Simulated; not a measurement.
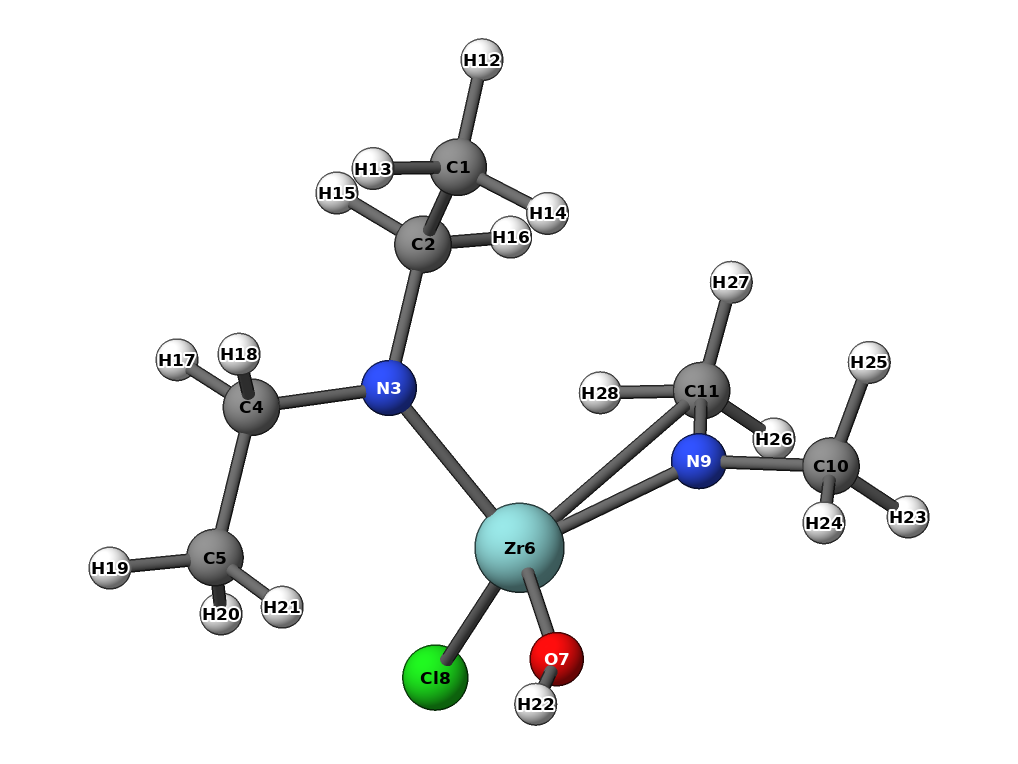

The questions are on Mulliken charges. The species is neutral and a spin singlet. The geometry was computed by an optimisation with PBE0-D4/def2-TZVP. No frequency run is at hand to confirm it as a minimum. Method: RKS B3LYP-D4/def2-TZVPP, core potentials on Zr.

### Which atom carries the highest charge (most positive or least negative)?

Zr6 (1.02 e).

### And the lowest?

O7 (−0.50 e).

List the Mulliken charges.

```tsv
atom	value (e)
C1	−0.25
C2	0.02
N3	−0.35
C4	−0.02
C5	−0.27
Zr6	1.02
O7	−0.50
Cl8	−0.37
N9	−0.37
C10	−0.18
C11	−0.17
H12	0.08
H13	0.07
H14	0.08
H15	0.06
H16	0.06
H17	0.06
H18	0.06
H19	0.09
H20	0.11
H21	0.07
H22	0.17
H23	0.09
H24	0.09
H25	0.09
H26	0.10
H27	0.09
H28	0.09
```

Mulliken values depend strongly on the basis set and can even reverse the polarity of a bond.

The B3LYP-D4/def2-TZVPP single point behind this (28 atoms in its input) took 14 s of wall time on one NVIDIA H100 GPU, with 11 threads (processor not recorded). The program was a development build.
